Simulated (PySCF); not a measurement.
**C4H10OSi (SMILES CO[C@H]1CC[SiH2]1): density, localisation and related maps**

The calculation's input:

```
{"job": {"kind": "nmr", "xc": "PBE0", "basis": "pcSseg-1"}, "charge": 0, "multiplicity": 1}
C      2.474677     0.173885     0.167298
O      1.388609    -0.621607     0.514499
C      0.249273    -0.358364    -0.236317
C     -0.986909    -1.147259     0.229750
C     -2.112107    -0.167170    -0.180229
Si    -0.832815     1.228390    -0.042898
H      2.790207     0.017107    -0.883926
H      3.314579    -0.085977     0.826706
H      2.248104     1.253701     0.291635
H      0.430944    -0.544202    -1.318438
H     -1.067766    -2.171945    -0.169953
H     -0.930042    -1.225912     1.328256
H     -3.014854    -0.177432     0.444939
H     -2.416952    -0.315741    -1.228783
H     -0.747737     1.819643     1.328198
H     -0.809039     2.326449    -1.060924
```

Launched as:

```sh
OMP_NUM_THREADS=1 python probes_run.py task.json out
```

Geometry: PBE0-D3(BJ)/def2-SVP.

The calculation used PBE0/pcSseg-1, SCF density, gas phase, non-relativistic (PySCF).

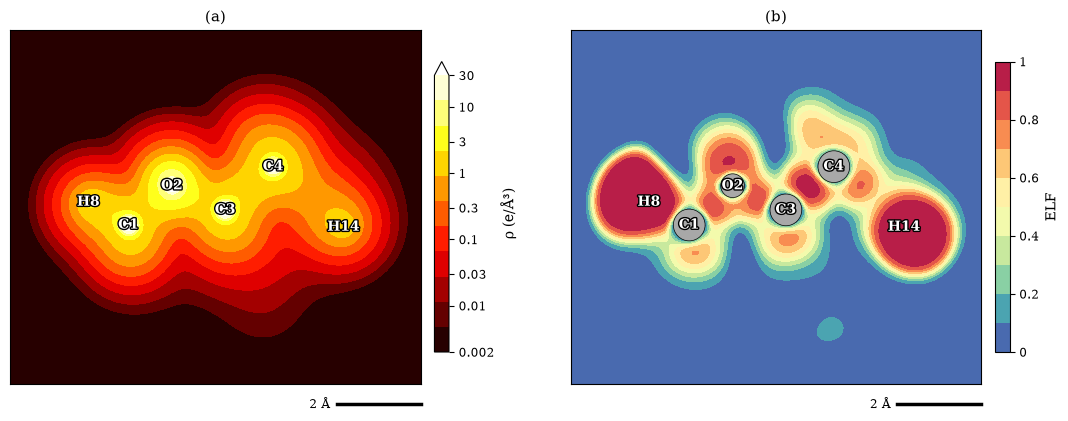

Figure 1. (a) electron density; (b) electron localisation function on the plane of atoms C1, O2 and C3. Grey discs cover the atomic cores in the ELF map.

Read the bonding off the picture.

The section cuts through C, O and H sites. C–O (1.39 Å): ρ at the midpoint is about 2.2 e/Å³, with its minimum of 1.9 e/Å³ about 0.5 Å from C; the ELF peaks at about 0.90 between the atoms, as expected for a polar covalent bond. C–C (1.54 Å): ρ is about 1.6 e/Å³ halfway; the ELF peaks at about 0.95 between the atoms: a shared electron pair. C–H (1.10 Å): ρ is about 2 e/Å³ halfway; the ELF climbs to about 1 towards the hydrogen, as it does in any bond to H; a covalent bond by its length. The ELF also peaks beside O2, away from the bonds: lone-pair regions.

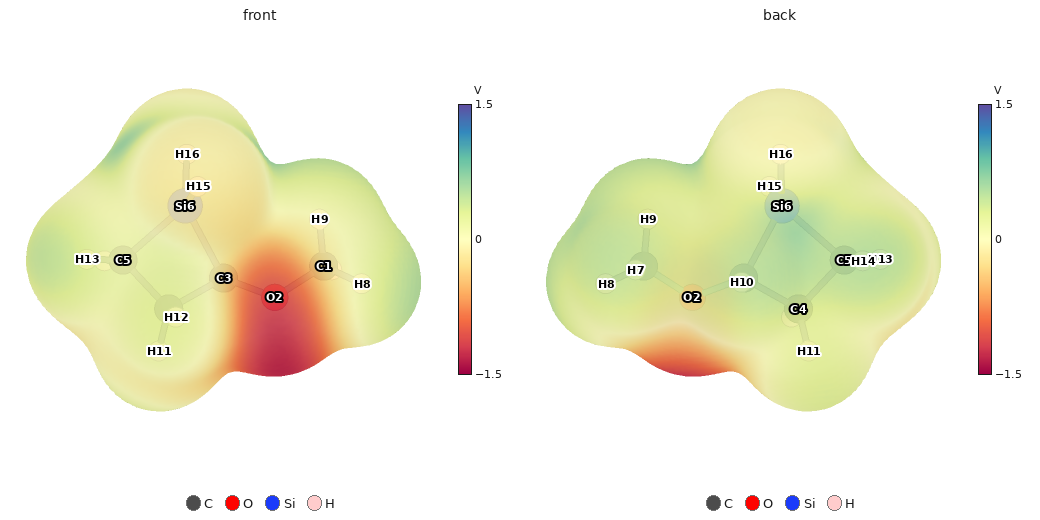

Figure 2. The molecular electrostatic potential painted on the density surface at 0.001 e/bohr³, seen from the front and from behind; the colour scale runs from red (negative) to blue (positive).

Where is the surface potential most negative and most positive?

The most negative region (about −1.3 V) lies over O2, the most positive (about +0.6 V) over Si6. O2 is a likely acceptor of a hydrogen bond.

The PBE0/pcSseg-1 NMR shielding run behind this (16 atoms in its input) needed 23 s of wall time on one thread of Arm Neoverse V1, with a peak memory of 0.92 GiB. The host was shared with other jobs.
